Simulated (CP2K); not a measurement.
**Near-edge X-ray absorption of imidazole monohydrate by TDDFT**

Aim: the absorption lines of gas-phase imidazole monohydrate (N K edge), atom by atom, and how they depend on functional, basis and the core-level correction.

Main program and level: CP2K 2026.2; linear-response TDDFT with core-valence separation, all-electron GAPW.

### 1. The starting structure

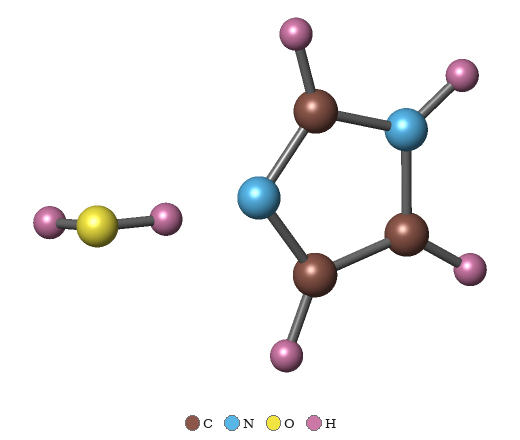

The starting structure, seen from a free direction (carbon brown, nitrogen blue, oxygen yellow, hydrogen pink).

Bond lengths: C1–C2 1.374 Å, C2–N3 1.367 Å, N3–C4 1.366 Å, C1–N5 1.373 Å, C4–N5 1.315 Å, C1–H7 1.083 Å, C2–H8 1.081 Å, N3–H9 1.011 Å, C4–H10 1.082 Å, O6–H11 0.969 Å, O6–H12 0.982 Å. Angles: C1–C2–N3 105.1°, C1–C2–H8 132.5°, N3–C2–H8 122.4°, C2–C1–N5 110.7°, C2–C1–H7 127.8°, N5–C1–H7 121.4°, C2–N3–C4 107.5°, C2–N3–H9 126.6°, C4–N3–H9 125.9°, N3–C4–N5 111.5°, N3–C4–H10 122.5°, N5–C4–H10 126.0°, C1–N5–C4 105.2°, H11–O6–H12 100.4°.

### 2. Relaxing the start structure

The start structure is a rough guess, built from the bonding pattern.

The input, run.inp:

```
&GLOBAL
  PROJECT mol
  RUN_TYPE GEO_OPT
  PRINT_LEVEL LOW
  PREFERRED_DIAG_LIBRARY SCALAPACK
&END GLOBAL
&MOTION
  &GEO_OPT
    OPTIMIZER BFGS
    MAX_ITER 160
    MAX_FORCE 1.0E-3
    RMS_FORCE 6.0E-4
    MAX_DR 2.0E-2
    RMS_DR 1.0E-2
  &END GEO_OPT
&END MOTION
&FORCE_EVAL
  &DFT
    BASIS_SET_FILE_NAME BASIS_MOLOPT_UZH
    POTENTIAL_FILE_NAME POTENTIAL_UZH
    CHARGE 0
    &MGRID
      CUTOFF 320
      REL_CUTOFF 40
    &END MGRID
    &SCF
      EPS_SCF 1.0E-6
      MAX_SCF 60
    &END SCF
    &XC
      &XC_FUNCTIONAL PBE
      &END XC_FUNCTIONAL
    &END XC
  &END DFT
  &SUBSYS
    &CELL
      ABC 13 13 13
      PERIODIC XYZ
    &END CELL
    &TOPOLOGY
      &CENTER_COORDINATES
      &END CENTER_COORDINATES
    &END TOPOLOGY
    &COORD
      C    -0.599600   -0.850200   -0.485100
      C    -0.254800   -0.436200   -1.749400
      N     0.463900    0.712100   -1.564700
      C     0.524100    0.946100   -0.220100
      N    -0.110200    0.016900    0.460700
      O     0.151500   -0.440600    3.155000
      H    -1.171600   -1.726300   -0.205700
      H    -0.449800   -0.846300   -2.730000
      H     0.879400    1.286300   -2.285700
      H     1.041600    1.799800    0.198400
      H    -0.738900   -0.069000    3.246500
      H     0.264500   -0.392800    2.180200
    &END COORD
    &KIND C
      BASIS_SET TZV2P-MOLOPT-PBE-GTH-q4
      POTENTIAL GTH-PBE-q4
    &END KIND
    &KIND N
      BASIS_SET TZV2P-MOLOPT-PBE-GTH-q5
      POTENTIAL GTH-PBE-q5
    &END KIND
    &KIND O
      BASIS_SET TZV2P-MOLOPT-PBE-GTH-q6
      POTENTIAL GTH-PBE-q6
    &END KIND
    &KIND H
      BASIS_SET TZV2P-MOLOPT-PBE-GTH-q1
      POTENTIAL GTH-PBE-q1
    &END KIND
  &END SUBSYS
&END FORCE_EVAL
```

Command:

```console
$ OMP_NUM_THREADS=2 cp2k.psmp -i run.inp -o run.out
```

Numbers of over 12 decimals in the logs are rounded to 6 here.

What it wrote:

```text
 [... set-up and first SCF ...]
    17 DIIS/Diag.  0.60E-06    1.4     0.00000059       -56.5510733509 -1.53E-12
  *** SCF run converged in    17 steps ***
  Electronic density on regular grids:        -34.0000000116       -0.0000000116
  Core density on regular grids:               33.9999999980       -0.0000000020
  Total charge density on r-space grids:       -0.0000000136
  Total charge density g-space grids:          -0.0000000136
  Overlap energy of the core charge distribution:               1.95188e-06
[...]
Total charge density on r-space grids:        0.0000000570
  Total charge density g-space grids:           0.0000000570
  Overlap energy of the core charge distribution:               1.80214e-06
  Self energy of the core charge distribution:               -139.669659
  Core Hamiltonian energy:                                     42.040356
  Hartree energy:                                              57.007875
  Exchange-correlation energy:                                -15.933499
  Total energy:                                               -56.554925
 ENERGY| Total FORCE_EVAL ( QS ) energy [hartree]            -56.554925
```

Wall time 4.3 min (2 threads of Arm Neoverse V1, shared host); peak memory 1.2 GiB.

The optimisation converged. Bond lengths (Å): C1–C2 1.377, C1–N5 1.383, C2–N3 1.383, N3–C4 1.369, C4–N5 1.325, C–H 1.083 to 1.085, N–H 1.014, O–H 0.970 to 0.992.

### 3. N K edge, PBEh(45%), aug-cc-pVDZ

These atoms are excited: N3 (bonded to 2 C and H) and N5 (bonded to 2 C, takes 1 H bond).

The input, run.inp:

```
&GLOBAL
  PROJECT mol
  RUN_TYPE ENERGY
  PRINT_LEVEL LOW
  PREFERRED_DIAG_LIBRARY SCALAPACK
&END GLOBAL
&FORCE_EVAL
  &DFT
    BASIS_SET_FILE_NAME EMSL_BASIS_SETS
    POTENTIAL_FILE_NAME POTENTIAL
    AUTO_BASIS RI_XAS MEDIUM
    CHARGE 0
    &MGRID
      CUTOFF 300
      REL_CUTOFF 50
      NGRIDS 5
    &END MGRID
    &QS
      METHOD GAPW
    &END QS
    &POISSON
      PERIODIC NONE
      PSOLVER WAVELET
    &END POISSON
    &SCF
      SCF_GUESS ATOMIC
      EPS_SCF 1.0E-07
      MAX_SCF 60
    &END SCF
    &XC
      &XC_FUNCTIONAL
        &HYB_GGA_XC_PBEH
          _BETA 0.45
        &END HYB_GGA_XC_PBEH
      &END XC_FUNCTIONAL
      &HF
        FRACTION 0.45
        &MEMORY
          MAX_MEMORY 4800
        &END MEMORY
      &END HF
    &END XC
    &XAS_TDP
      &DONOR_STATES
        DEFINE_EXCITED BY_INDEX
        ATOM_LIST 3 5
        STATE_TYPES 1s 1s
        N_SEARCH 6
        LOCALIZE
      &END DONOR_STATES
      TAMM_DANCOFF T
      N_EXCITED 24
      GRID N 150 200
      &KERNEL
        RI_REGION 3
        &XC_FUNCTIONAL
          &HYB_GGA_XC_PBEH
            _BETA 0.45
          &END HYB_GGA_XC_PBEH
        &END XC_FUNCTIONAL
        &EXACT_EXCHANGE
          FRACTION 0.45
        &END EXACT_EXCHANGE
      &END KERNEL
    &END XAS_TDP
    &LOCALIZE
    &END LOCALIZE
  &END DFT
  &SUBSYS
    &CELL
      ABC 15 15 15
      PERIODIC NONE
    &END CELL
    &TOPOLOGY
      &CENTER_COORDINATES
      &END CENTER_COORDINATES
    &END TOPOLOGY
    &COORD
      C    -0.561488   -0.872872   -0.539992
      C    -0.250760   -0.437179   -1.808250
      N     0.473518    0.726306   -1.624286
      C     0.576031    0.943359   -0.276829
      N    -0.046108   -0.006462    0.406841
      O     0.112269   -0.442492    3.239034
      H    -1.113959   -1.759800   -0.250443
      H    -0.470709   -0.829281   -2.793357
      H     0.869430    1.304746   -2.357207
      H     1.112103    1.785388    0.147422
      H    -0.733328   -0.126600    3.594726
      H     0.033001   -0.285114    2.262340
    &END COORD
    &KIND C
      BASIS_SET aug-cc-pVDZ
      POTENTIAL ALL
    &END KIND
    &KIND N
      BASIS_SET aug-cc-pVDZ
      POTENTIAL ALL
    &END KIND
    &KIND O
      BASIS_SET aug-cc-pVDZ
      POTENTIAL ALL
    &END KIND
    &KIND H
      BASIS_SET aug-cc-pVDZ
      POTENTIAL ALL
    &END KIND
  &END SUBSYS
&END FORCE_EVAL
```

What it wrote:

```text
[banner, memory and clock lines left out]
 [... set-up lines ...]
 [... banner ...]
 TOTAL NUMBERS AND MAXIMUM NUMBERS
  Total number of            - Atomic kinds:                                   4
                             - Atoms:                                         12
                             - Shell sets:                                    78
                             - Shells:                                        84
                             - Primitive Cartesian functions:                144
                             - Cartesian basis functions:                    204
                             - Spherical basis functions:                    192
  Maximum angular momentum of the orbital basis functions:                     2
 SCF PARAMETERS         Density guess:                                    ATOMIC
                        max_scf:                                              60
                        max_scf_history:                                       0
                        max_diis:                                              4
                        eps_scf:                                        1.00E-07
                        eps_scf_history:                                0.00E+00
                        eps_diis:                                       1.00E-01
                        eps_eigval:                                     1.00E-05
                        level_shift [a.u.]:                             0.000000
                        Mixing method:                           DIRECT_P_MIXING
                        No outer SCF
 Extrapolation method: initial_guess
 Number of electrons:                                                         46
 Number of occupied orbitals:                                                 23
 Number of molecular orbitals:                                                23
 Number of orbital functions:                                                192
 Number of independent orbital functions:                                    192
 SCF WAVEFUNCTION OPTIMIZATION
  Step     Update method      Time    Convergence         Total energy    Change
     1 P_Mix/Diag. 0.40E+00   18.3     0.45960580      -303.9730104549 -3.04E+02
     2 P_Mix/Diag. 0.40E+00    4.4     0.24763418      -303.1207463536  8.52E-01
     3 P_Mix/Diag. 0.40E+00    4.4     0.15187688      -302.7413466810  3.79E-01
     4 P_Mix/Diag. 0.40E+00    4.3     0.09398105      -302.5648915970  1.76E-01
     5 DIIS/Diag.  0.79E-02    4.4     0.08750979      -302.4780513068  8.68E-02
     6 DIIS/Diag.  0.35E-02    4.4     0.00929397      -302.3759472071  1.02E-01
     7 DIIS/Diag.  0.16E-02    4.4     0.00386614      -302.3759859949 -3.88E-05
     8 DIIS/Diag.  0.18E-02    4.3     0.00400976      -302.3759804933  5.50E-06
     9 DIIS/Diag.  0.34E-03    4.5     0.00015985      -302.3759894803 -8.99E-06
    10 DIIS/Diag.  0.14E-03    4.5     0.00007812      -302.3759895673 -8.70E-08
    11 DIIS/Diag.  0.32E-04    4.5     0.00001579      -302.3759895867 -1.94E-08
    12 DIIS/Diag.  0.31E-04    4.5     0.00000822      -302.3759895874 -7.25E-10
    13 DIIS/Diag.  0.25E-05    4.5     0.00000253      -302.3759895879 -4.82E-10
    14 DIIS/Diag.  0.14E-05    4.5     0.00000080      -302.3759895879 -1.58E-11
    15 DIIS/Diag.  0.79E-06    4.5     0.00000031      -302.3759895879 -1.76E-12
    16 DIIS/Diag.  0.23E-06    4.4     0.00000020      -302.3759895879 -7.96E-13
    17 DIIS/Diag.  0.14E-06    4.4     0.00000006      -302.3759895879  1.14E-13
  *** SCF run converged in    17 steps ***
  Electronic density on regular grids:        -34.7861929530       11.2138070470
  Core density on regular grids:               46.0000000000       -0.0000000000
  Hard and soft densities (Lebedev):         -218.0044531970     -206.7906455812
  Total Rho_soft + Rho1_hard - Rho1_soft      -46.0000005688
  Total charge density (r-space):              -0.0000005688
  Total Rho_soft + Rho0_soft (g-space):        -0.0000006420
  Overlap energy of the core charge distribution:               6.16258e-06
  Self energy of the core charge distribution:               -264.310357
  Core Hamiltonian energy:                                    -40.329444
  Hartree energy:                                              92.967391
  Exchange-correlation energy:                                 -9.701248
  Hartree-Fock Exchange energy:                               -17.581330
  GAPW| Exc from hard and soft atomic rho1:                   -13.282756
  GAPW| local Eh = 1 center integrals:                        -50.138252
  Total energy:                                              -302.375990
  !===========================================================================!
  !                              XAS TDP                                      !
  !    Starting TDDFPT driven X-rays absorption spectroscopy calculations     !
  !===========================================================================!
  # Create and initialize the XAS_TDP environment
 LOCALIZE| The spread relative to a set of orbitals is computed
 LOCALIZE| Orbitals to be localized: Those with index between          1 and        6
 LOCALIZE| Spread defined by the Berry phase operator
 LOCALIZE| Optimal unitary transformation generated by Jacobi algorithm
  XAS_TDP| Reference calculation: Restricted Closed-Shell Kohn-Sham
  XAS_TDP| Tamm-Dancoff Approximation (TDA): On
  XAS_TDP| Transition Dipole Representation: VELOCITY
  XAS_TDP| EPS_PGF_XAS: 1.0E-05 (= EPS_PGF_ORB)
  XAS_TDP| EPS_FILTER: 1.0E-10
  XAS_TDP| Radial Grid(s) Info: Kind,  na,  nr
                                   N, 150, 200
  XAS_TDP| RI Region's Radius:  3.00 Ang
  XAS_TDP| XC Kernel Functional(s) used for the kernel:
 [... set-up lines ...]
  XAS_TDP| Exact Exchange Kernel: Yes
  EXACT_EXCHANGE| Scale: 0.450
  EXACT_EXCHANGE| Potential : Coulomb
  EXACT_EXCHANGE| EPS_SCREENING: 1.0E-08
  XAS_TDP| Overlap matrix occupation:  1.00
  # Localizing core orbitals for better identification
    Spread Functional     sum_in -w_i ln(|z_in|^2)    sum_in w_i(1-|z_in|^2)
                          sum_in w_i(1-|z_in|^2)/n
    Initial Spread (Berry) :                 0.4991959761        0.4988378137
                                             0.0831396356
    Localization by iterative Jacobi rotation
    Localization  for spin   1 converged in      2 iterations
    Spread Functional     sum_in -w_i ln(|z_in|^2)    sum_in w_i(1-|z_in|^2)
                          sum_in w_i(1-|z_in|^2)/n
    Total Spread (Berry) :                   0.4906290237        0.4902853207
                                             0.0817142201
  # Diagonalize localized MOs wrt the KS matrix in the subspace of each excited
    atom for better donor state identification.
  # Assign the relevant subset of the    6  lowest energy MOs to excited atoms
                    Associated    Associated        Distance to   MO spread (Ang^2)
  Spin  MO index    atom index     atom kind    MO center (Ang)   -w_i ln(|z_ij|^2)
     1         2             3             N          9.775E-06           1.986E-02
     1         3             5             N          1.761E-04           1.985E-02
  # Integrating the xc kernel on the atomic grids ...
      Excited atom, natoms in RI_REGION:
                 3                    8
                 5                    9
  # Computing the RI 3-center Coulomb integrals ...
  # Computing the RI 3-center Exchange integrals for batch    1(/   1) of 2 atoms of kind: N
  # Start of calculations for donor state of type 1s for atom   3 of kind N
    The following localized MO(s) have been associated with the donor state(s)
    based on the overlap with the components of a minimal STO basis:
                                             Spin   MO index     overlap(sum)
                                                1          2          0.99181
    The next best overlap for spin 1 is 0.00000 for MO with index    1
    Mulliken population analysis retricted to the associated MO(s) yields:
                                                  Spin  MO index     charge
                                                     1         2      0.992
    Calculations done:
    First singlet XAS excitation energy (eV):                398.234085
  # Start of calculations for donor state of type 1s for atom   5 of kind N
    The following localized MO(s) have been associated with the donor state(s)
    based on the overlap with the components of a minimal STO basis:
                                             Spin   MO index     overlap(sum)
                                                1          3          0.99238
    The next best overlap for spin 1 is 0.00000 for MO with index    1
    Mulliken population analysis retricted to the associated MO(s) yields:
                                                  Spin  MO index     charge
                                                     1         3      0.992
    Calculations done:
    First singlet XAS excitation energy (eV):                395.909737
  !===========================================================================!
  !     End of TDDFPT driven X-rays absorption spectroscopy calculations      !
  !===========================================================================!
 ENERGY| Total FORCE_EVAL ( QS ) energy [hartree]           -302.375990
```

The job ended after 1.7 min (2 threads; peak memory 2.5 GiB).

192 basis functions. The leading line of an atom is its first one with 35 % of the strongest within 2.5 eV of its lowest line over the strength cut. The first lines with a strength over 0.0015, states within 0.01 eV together:

| atom | energy (eV) | states | strength, one atom |
| --- | --- | --- | --- |
| N3 (bonded to 2 C and H) | 398.23 | 1 | 0.0358 |
|  | 399.37 | 1 | 0.0160 |
|  | 402.02 | 1 | 0.0022 |
|  | 402.08 | 1 | 0.0031 |
|  | 402.44 | 1 | 0.0020 |
|  | 402.90 | 1 | 0.0032 |
|  | 403.19 | 1 | 0.0288 |
| N5 (bonded to 2 C, takes 1 H bond) | 395.91 | 1 | 0.0499 |
|  | 398.69 | 1 | 0.0023 |
|  | 399.54 | 1 | 0.0025 |
|  | 401.52 | 1 | 0.0106 |
|  | 401.58 | 1 | 0.0040 |
|  | 401.93 | 1 | 0.0024 |
|  | 402.00 | 1 | 0.0032 |

On this uncorrected scale the thresholds (GW2X ionisation energy less its shift, from the run below) lie at N3 402.6 and N5 400.7 eV; lines above them are discretised continuum.

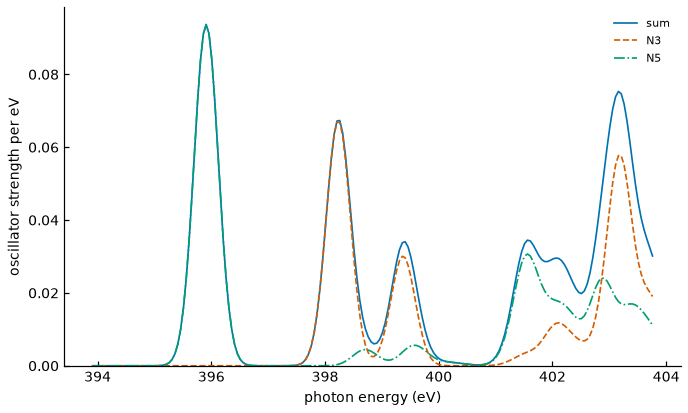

The N K spectrum of all atoms, Gaussian full width 0.5 eV.

### 4. GW2X correction, N K edge

Changed: GW2X switched on. The orbitals of the earlier run with this functional and basis are copied in, so most of the SCF is skipped.

Changes to run.inp since step 3:

```diff
@@ -25,3 +25,3 @@
     &SCF
-      SCF_GUESS ATOMIC
+      SCF_GUESS RESTART
       EPS_SCF 1.0E-07
@@ -64,2 +64,4 @@
       &END KERNEL
+      &GW2X
+      &END GW2X
     &END XAS_TDP
```

What it wrote:

```text
 [... SCF ...]
 Total energy:                                              -302.375990
 [...]
  # Start of calculations for donor state of type 1s for atom   3 of kind N
    The following localized MO(s) have been associated with the donor state(s)
    based on the overlap with the components of a minimal STO basis:
                                             Spin   MO index     overlap(sum)
                                                1          2          0.99181
    The next best overlap for spin 1 is 0.00000 for MO with index    1
    Mulliken population analysis retricted to the associated MO(s) yields:
                                                  Spin  MO index     charge
                                                     1         2      0.992
    - GW2X correction for donor MO with spin  1 and MO index    2:
                             iteration                convergence (eV)
                                     1                       14.398571
                                     2                        3.349128
                                     3                        0.066192
                                     4                        0.000022
      Final GW2X shift for this donor MO (eV):   4.954316
    Calculations done:
    First singlet XAS excitation energy (eV):                403.188401
    Ionization potentials for XPS (GW2X):                    407.587446
  # Start of calculations for donor state of type 1s for atom   5 of kind N
    The following localized MO(s) have been associated with the donor state(s)
    based on the overlap with the components of a minimal STO basis:
                                             Spin   MO index     overlap(sum)
                                                1          3          0.99238
    The next best overlap for spin 1 is 0.00000 for MO with index    1
    Mulliken population analysis retricted to the associated MO(s) yields:
                                                  Spin  MO index     charge
                                                     1         3      0.992
    - GW2X correction for donor MO with spin  1 and MO index    3:
                             iteration                convergence (eV)
                                     1                       14.207967
                                     2                        3.696465
                                     3                        0.088315
                                     4                        0.000042
      Final GW2X shift for this donor MO (eV):   4.792772
    Calculations done:
    First singlet XAS excitation energy (eV):                400.702504
    Ionization potentials for XPS (GW2X):                    405.455653
  !===========================================================================!
  !     End of TDDFPT driven X-rays absorption spectroscopy calculations      !
  !===========================================================================!
 ENERGY| Total FORCE_EVAL ( QS ) energy [hartree]           -300.880277
```

It took 33 s on 2 threads; peak memory 2.5 GiB; 57 s of CPU time.

The closing ENERGY line (-300.880 Ha) differs from the SCF total energy (-302.376 Ha); it is printed after the GW2X step and isn't used here.

Against PBEh(45%) in aug-cc-pVDZ, the leading lines move by +4.96 eV (N3, to 403.19) and +4.79 eV (N5, to 400.70).

| atom | GW2X shift (eV) | core ionisation energy (eV) | leading line (eV) | term value (eV) |
| --- | --- | --- | --- | --- |
| N3 | 4.95 | 407.59 | 403.19 | 4.40 |
| N5 | 4.79 | 405.46 | 400.70 | 4.76 |

(Continued in part 2 of 2.)

[Banner, clock and machine lines of the logs are left out without a mark of their own.]

[Logs are printed without paths, hosts, clocks, repeated set-up lines and the standing remarks that a program may print on its own settings, such as how far it seeks lower states.]

[Hosts, paths, dates, database ids (printed as entryN), source tags and the programs' standing remarks are cut or masked in the printed files.]
